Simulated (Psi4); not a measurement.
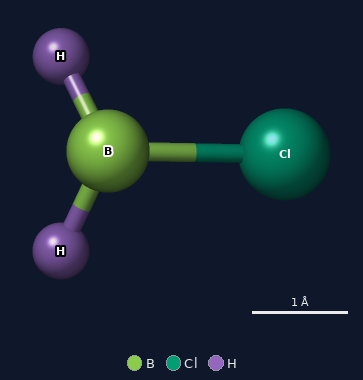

Fig. 1: The input geometry (ball-and-stick view, seen on its broad side).

Run report: BH$_{2}$Cl (charge −1), excited-state calculation

The run: excited-state calculation of BH$_{2}$Cl, charge −1, multiplicity 2. Method and program: TDA (PBE0)/pcseg-1, UKS (Psi4 1.11).

The geometry comes from this level: GFN2-xTB.

### Input file (calc.in)
```python
memory 1600 MB

molecule system {
  -1 2
  B     -0.072740    -0.194320    -0.337270
  Cl     1.390160     0.062360     0.884750
  H     -0.963970    -0.752550     0.264630
  H     -0.353460     0.884500    -0.812110
  symmetry c1
  no_reorient
  no_com
}

set basis pcseg-1
set reference uks
set scf_type df
set save_jk true

from psi4.driver.procrouting.response.scf_response import tdscf_excitations
e, wfn = energy('pbe0', return_wfn=True)
states = tdscf_excitations(wfn, states=6, tda=True)
print_variables()
```

Launch command:
```bash
psi4 -n 1 calc.in calc.out
```

### The program's output
```
Psi4 1.11 release

   => Loading Basis Set <=

    Name: PCSEG-1
    Role: ORBITAL
    Keyword: BASIS

         ---------------------------------------------------------
                                   SCF
                              UKS Reference
                        1 Threads,   1525 MiB Core
         ---------------------------------------------------------

  ==> Geometry <==

    Molecular point group: c1
    Full point group: C1

    Geometry (in Angstrom), charge = -1, multiplicity = 2:

       Center              X                  Y                   Z               Mass
    ------------   -----------------  -----------------  -----------------  -----------------
         B           -0.072740000000    -0.194320000000    -0.337270000000    11.009305360000
         CL           1.390160000000     0.062360000000     0.884750000000    34.968852682000
         H           -0.963970000000    -0.752550000000     0.264630000000     1.007825032230
         H           -0.353460000000     0.884500000000    -0.812110000000     1.007825032230

  Running in c1 symmetry.

  Rotational constants: A =      5.25777  B =      0.17228  C =      0.17047 [cm^-1]
  Rotational constants: A = 157623.93299  B =   5164.90951  C =   5110.65529 [MHz]
  Nuclear repulsion =   35.018506622506017

  Charge       = -1
  Multiplicity = 2
  Electrons    = 25
  Nalpha       = 13
  Nbeta        = 12

  ==> Algorithm <==

  SCF Algorithm Type is DF.
  DIIS enabled.
  MOM disabled.
  Fractional occupation disabled.
  Guess Type is SAD.
  Energy threshold   = 1.00e-06
  Density threshold  = 1.00e-06
  Integral threshold = 1.00e-12

  ==> Primary Basis <==

  Basis Set: PCSEG-1
    Blend: PCSEG-1
    Number of shells: 20
    Number of basis functions: 42
    Number of Cartesian functions: 44
    Spherical Harmonics?: true
    Max angular momentum: 2

  ==> DFT Potential <==

   => LibXC <=

    Version 7.1.2

   => Composite Functional: PBE0 <=

    PBE0 Hyb-GGA Exchange-Correlation Functional

    Deriv               =              1
    GGA                 =           TRUE
    Meta                =          FALSE

    Exchange Hybrid     =           TRUE
    MP2 Hybrid          =          FALSE

   => Exchange Functionals <=

    0.7500   Perdew, Burke & Ernzerhof

   => Exact (HF) Exchange <=

    0.2500               HF

   => Correlation Functionals <=

    1.0000   Perdew, Burke & Ernzerhof

   => LibXC Density Thresholds  <==

    XC_HYB_GGA_XC_PBEH:  1.00E-15

   => Molecular Quadrature <=

    Radial Scheme          =       TREUTLER
    Pruning Scheme         =           NONE
    Nuclear Scheme         =       TREUTLER

    Blocking Scheme        =         OCTREE
    BS radius alpha        =              1
    Pruning alpha          =              1
    Radial Points          =             75
    Spherical Points       =            302
    Total Points           =          86575
    Total Blocks           =            709
    Max Points             =            256
    Max Functions          =             42
    Weights Tolerance      =       1.00E-15

   => Loading Basis Set <=

    Name: (PCSEG-1 AUX)
    Role: JKFIT
    Keyword: DF_BASIS_SCF

  ==> Integral Setup <==

  DFHelper Memory: AOs need 0.004 GiB; user supplied 1.024 GiB.
  SCF_SUBTYPE=INCORE selected. In-core MEM_DF algorithm will be used.
  Using in-core AOs.

  ==> MemDFJK: Density-Fitted J/K Matrices <==

    J tasked:                   Yes
    K tasked:                   Yes
    wK tasked:                   No
    Memory [MiB]:              1048
    Algorithm:                 Core
    Schwarz Cutoff:           1E-12
    Mask sparsity (%):       0.1134
    Fitting Condition:        1E-10

   => Auxiliary Basis Set <=

  Basis Set: (PCSEG-1 AUX)
    Blend: DEF2-UNIVERSAL-JKFIT
    Number of shells: 75
    Number of basis functions: 239
    Number of Cartesian functions: 284
    Spherical Harmonics?: true
    Max angular momentum: 4

  Cached 100.0% of DFT collocation blocks in 0.093 [GiB].

  Minimum eigenvalue in the overlap matrix is 1.3529615681E-02.
  Reciprocal condition number of the overlap matrix is 3.2815975169E-03.
    Using symmetric orthogonalization.

  ==> Pre-Iterations <==

  SCF Guess: Superposition of Atomic Densities via on-the-fly atomic UHF (no occupation information).

   -------------------------
    Irrep   Nso     Nmo
   -------------------------
     A         42      42
   -------------------------
    Total      42      42
   -------------------------

  ==> Iterations <==

                           Total Energy        Delta E     RMS |[F,P]|

   @DF-UKS iter SAD:  -485.55786432070397   -4.85558e+02   0.00000e+00
   @DF-UKS iter   1:  -485.90339630648799   -3.45532e-01   9.82865e-03 ADIIS/DIIS
   @DF-UKS iter   2:  -485.94132668997486   -3.79304e-02   8.85588e-03 ADIIS/DIIS
   @DF-UKS iter   3:  -486.04664798897409   -1.05321e-01   7.79913e-04 ADIIS/DIIS
   @DF-UKS iter   4:  -486.04726758568751   -6.19597e-04   2.52444e-04 ADIIS/DIIS
   @DF-UKS iter   5:  -486.04733971206008   -7.21264e-05   8.29903e-05 DIIS
   @DF-UKS iter   6:  -486.04734935634031   -9.64428e-06   1.60440e-05 DIIS
   @DF-UKS iter   7:  -486.04735010457188   -7.48232e-07   4.30777e-06 DIIS
   @DF-UKS iter   8:  -486.04735015617183   -5.16000e-08   9.13925e-07 DIIS
  Energy and wave function converged.

  ==> Post-Iterations <==

   Electrons on quadrature grid:
      Nalpha   =   13.0000000045 ; deviation = 4.465e-09
      Nbeta    =   12.0000002931 ; deviation = 2.931e-07
      Ntotal   =   25.0000002976 ; deviation = 2.976e-07

   @Spin Contamination Metric:   2.328469352E-03
   @S^2 Expected:                7.500000000E-01
   @S^2 Observed:                7.523284694E-01
   @S   Expected:                5.000000000E-01
   @S   Observed:                5.000000000E-01

    Orbital Energies [Eh]
    ---------------------

    Alpha Occupied:

       1A   -101.439391     2A     -9.275460     3A     -7.013617
       4A     -7.009618     5A     -7.008612     6A     -6.560075
       7A     -0.597522     8A     -0.288685     9A     -0.153985
      10A     -0.148467    11A     -0.119331    12A     -0.076301
      13A      0.046131

    Alpha Virtual:

      14A      0.264246    15A      0.304551    16A      0.339142
      17A      0.450832    18A      0.467575    19A      0.491356
      20A      0.554065    21A      0.619367    22A      0.624306
      23A      0.649165    24A      0.834243    25A      0.849109
      26A      0.913097    27A      0.968510    28A      0.979957
      29A      0.980717    30A      1.006565    31A      1.211957
      32A      1.600341    33A      1.648791    34A      1.832472
      35A      1.893629    36A      2.014766    37A      2.243801
      38A      2.383482    39A      2.488036    40A      2.613323
      41A      3.177288    42A      3.341560

    Beta Occupied:

       1A   -101.438961     2A     -9.275054     3A     -7.013486
       4A     -7.008355     5A     -7.008167     6A     -6.549310
       7A     -0.593944     8A     -0.268058     9A     -0.148669
      10A     -0.141188    11A     -0.108364    12A     -0.073018

    Beta Virtual:

      13A      0.195493    14A      0.279348    15A      0.313010
      16A      0.357750    17A      0.458549    18A      0.478913
      19A      0.535802    20A      0.575733    21A      0.625547
      22A      0.628025    23A      0.665448    24A      0.843141
      25A      0.863800    26A      0.922453    27A      0.975377
      28A      0.984388    29A      0.984777    30A      1.016061
      31A      1.224162    32A      1.620393    33A      1.683742
      34A      1.891753    35A      1.907377    36A      2.036053
      37A      2.255639    38A      2.399056    39A      2.504246
      40A      2.624296    41A      3.187365    42A      3.352316

    Final Occupation by Irrep:
              A
    DOCC [    12 ]
    SOCC [     1 ]
    NA   [    13 ]
    NB   [    12 ]

  @DF-UKS Final Energy:  -486.04735015617183

   => Energetics <=

    Nuclear Repulsion Energy =             35.0185066225060169
    One-Electron Energy =                -745.1829230420139538
    Two-Electron Energy =                 249.0873444031502686
    DFT Exchange-Correlation Energy =     -24.9702781398141944
    Empirical Dispersion Energy =           0.0000000000000000
    VV10 Nonlocal Energy =                  0.0000000000000000
    Total Energy =                       -486.0473501561718308

  UHF NO Occupations:
  HONO-2 :   11  A 1.9997553
  HONO-1 :   12  A 1.9993686
  HONO-0 :   13  A 1.0000000
  LUNO+0 :   14  A 0.0006314
  LUNO+1 :   15  A 0.0002447
  LUNO+2 :   16  A 0.0001851
  LUNO+3 :   17  A 0.0000970

Computation Completed

Properties will be evaluated at   0.000000,   0.000000,   0.000000 [a0]

Properties computed using the SCF density matrix

 Multipole Moments:

 ------------------------------------------------------------------------------------
     Multipole            Electronic (a.u.)      Nuclear  (a.u.)        Total (a.u.)
 ------------------------------------------------------------------------------------

 L = 1.  Multiply by 2.5417464519 to convert [e a0] to [Debye]
 Dipole X            :        -42.3990064           41.4824931           -0.9165133
 Dipole Y            :         -0.1989499            0.4166279            0.2176780
 Dipole Z            :        -24.3911622           24.2015713           -0.1895909
 Magnitude           :                                                    0.9608981

 ------------------------------------------------------------------------------------

	total time  =          3 seconds =       0.05 minutes

******************************************************************************************
**********                               WARNING                                **********
**********       The names of excited state variables changed between 1.5       **********
**********     and 1.6. For a quick solution, remove the symmetry specifier     **********
**********   from the variable name. For full details, see 'Notes on Psivars'   **********
**********                        in the documentation.                         **********
******************************************************************************************

         ---------------------------------------------------------
                         TDSCF excitation energies
         ---------------------------------------------------------

  ==> Options <==

     Residual threshold  : 1.0000e-04
     Initial guess       : denominators
     Reference           : UHF
     Solver type         : TDA (Davidson)

  ==> Requested Excitations <==

      6 singlet states with A symmetry

  ==> Seeking the lowest 6 singlet states with A symmetry

                         Generalized Davidson Solver

  ==> Options <==

    Max number of iterations        = 60
    Eigenvector tolerance           = 1.0000e-04
    Max number of expansion vectors = 1200

  => Iterations <=
                           Max[D[value]]     Max[|R|]   # vectors
  DavidsonSolver iter   1:   2.71833e-01  5.06879e-02     24
  DavidsonSolver iter   2:   3.84079e-03  1.01407e-02     30
  DavidsonSolver iter   3:   1.64322e-04  1.92066e-03     36
  DavidsonSolver iter   4:   6.60566e-06  4.49981e-04     42
  DavidsonSolver iter   5:   2.75742e-07  9.51905e-05     48      Converged

******************************************************************************************
**********                               WARNING                                **********
**********  Length-gauge rotatory strengths are **NOT** gauge-origin invariant  **********
******************************************************************************************

                                    Excitation Energy         Total Energy        Oscillator Strength             Rotatory Strength
     #   Sym: GS->ES (Trans)        au              eV              au          au (length)    au (velocity)    au (length)    au (velocity)
    ---- -------------------- --------------- --------------- --------------- --------------- --------------- --------------- ---------------
     1        A->A (1 A)       0.15249         4.14945        -485.89486       0.0220          0.0257         -0.0000          0.0000
     2        A->A (1 A)       0.19654         5.34800        -485.85081       0.0173          0.0160          0.0001          0.0002
     3        A->A (1 A)       0.19890         5.41224        -485.84845       0.0008          0.0008         -0.0003         -0.0002
     4        A->A (1 A)       0.23194         6.31142        -485.81541       0.0851          0.0496          0.0002          0.0001
     5        A->A (1 A)       0.24809         6.75085        -485.79926       0.0371          0.0136          0.0000          0.0000
     6        A->A (1 A)       0.26782         7.28782        -485.77953       0.0065          0.0021          0.0002         -0.0000

Contributing excitations
Only contributions with abs(coeff) > 1.00e-01 will be printed:

Excited State    1 (1 A):   0.15249 au   298.80 nm f = 0.0220
Alpha orbitals:
  Sums of squares: Xssq =  9.962800e-01
     13a (a) ->  14a (a)    0.995073 (99.017%)
Beta orbitals:
  Sums of squares: Xssq =  3.719971e-03

Excited State    2 (1 A):   0.19654 au   231.83 nm f = 0.0173
Alpha orbitals:
  Sums of squares: Xssq =  9.890917e-01
     13a (a) ->  15a (a)   -0.992694 (98.544%)
Beta orbitals:
  Sums of squares: Xssq =  1.090828e-02

Excited State    3 (1 A):   0.19890 au   229.08 nm f = 0.0008
Alpha orbitals:
  Sums of squares: Xssq =  1.805896e-02
     13a (a) ->  16a (a)    0.125488 ( 1.575%)
Beta orbitals:
  Sums of squares: Xssq =  9.819410e-01
      9a (b) ->  13a (b)   -0.164706 ( 2.713%)
     12a (b) ->  13a (b)   -0.975452 (95.151%)

Excited State    4 (1 A):   0.23194 au   196.44 nm f = 0.0851
Alpha orbitals:
  Sums of squares: Xssq =  9.667984e-01
     13a (a) ->  16a (a)    0.981584 (96.351%)
Beta orbitals:
  Sums of squares: Xssq =  3.320163e-02
     12a (b) ->  13a (b)    0.140477 ( 1.973%)

Excited State    5 (1 A):   0.24809 au   183.66 nm f = 0.0371
Alpha orbitals:
  Sums of squares: Xssq =  2.324871e-02
Beta orbitals:
  Sums of squares: Xssq =  9.767513e-01
     10a (b) ->  13a (b)   -0.199523 ( 3.981%)
     11a (b) ->  13a (b)   -0.963847 (92.900%)

Excited State    6 (1 A):   0.26782 au   170.13 nm f = 0.0065
Alpha orbitals:
  Sums of squares: Xssq =  1.927099e-02
Beta orbitals:
  Sums of squares: Xssq =  9.807290e-01
     10a (b) ->  13a (b)    0.964738 (93.072%)
     11a (b) ->  13a (b)   -0.190534 ( 3.630%)

******************************************************************************************
**********                               WARNING                                **********
**********       The names of excited state variables changed between 1.5       **********
**********     and 1.6. For a quick solution, remove the symmetry specifier     **********
**********   from the variable name. For full details, see 'Notes on Psivars'   **********
**********                        in the documentation.                         **********
******************************************************************************************

  Variable Map:
  ----------------------------------------------------------------------------
  "CURRENT ENERGY"              =>    -486.047350156172
  "CURRENT REFERENCE ENERGY"    =>    -486.047350156172
  "DD SOLVATION ENERGY"         =>       0.000000000000
  "DFT FUNCTIONAL TOTAL ENERGY" =>    -486.047350156172
  "DFT TOTAL ENERGY"            =>    -486.047350156172
  "DFT VV10 ENERGY"             =>       0.000000000000
  "DFT XC ENERGY"               =>     -24.970278139814
  "GRID ELECTRONS ALPHA"        =>      13.000000004465
  "GRID ELECTRONS BETA"         =>      12.000000293118
  "GRID ELECTRONS TOTAL"        =>      25.000000297583
  "NUCLEAR REPULSION ENERGY"    =>      35.018506622506
  "ONE-ELECTRON ENERGY"         =>    -745.182923042014
  "PCM POLARIZATION ENERGY"     =>       0.000000000000
  "PE ENERGY"                   =>       0.000000000000
  "SCF ITERATION ENERGY"        =>    -486.047350156172
  "SCF ITERATIONS"              =>       8.000000000000
  "SCF TOTAL ENERGY"            =>    -486.047350156172
  "TWO-ELECTRON ENERGY"         =>     249.087344403150
  "XC GRID RADIAL POINTS"       =>      75.000000000000
  "XC GRID SPHERICAL POINTS"    =>     302.000000000000
  "XC GRID TOTAL POINTS"        =>   86575.000000000000

  Array Variable Map:
  ----------------------------------------------------------------------------
  "CURRENT DIPOLE"              =>      -0.916513321745 ... -0.189590912294 1 by 3
  "SCF DIPOLE"                  =>      -0.916513321745 ... -0.189590912294 1 by 3
  "SCF TOTAL ENERGIES"          =>    -485.557864320704 ... -486.047350156172 1 by 9

    Psi4 run time: 0:00:12.69
```

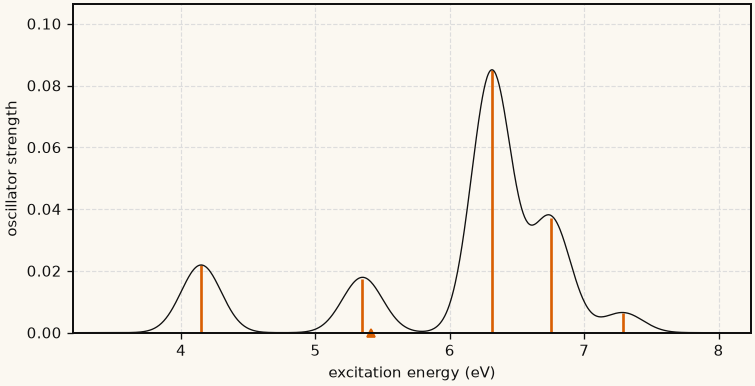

Fig. 2: Computed excitations as sticks (degenerate states added up, dark ones marked on the axis), with a Gaussian envelope of 0.35 eV full width at half maximum, scaled to the tallest. Of the 6 states the lowest lies at 4.15 eV (f = 0.022); the strongest line is at 6.31 eV, or 196 nm (f = 0.085).

### Key numbers

```tsv
quantity	value
outcome	converged
total energy	−486.047350 hartree
basis functions	42
⟨S²⟩	0.752
lowest excitation	4.15 eV
hardware	1 thread of Intel Xeon @ 2.50GHz (Skylake/Cascade Lake), 192 GiB of memory available, shared host
wall time	14 s
peak memory	0.3 GiB
```

The record of the run, not the program, notes: unbound anion.
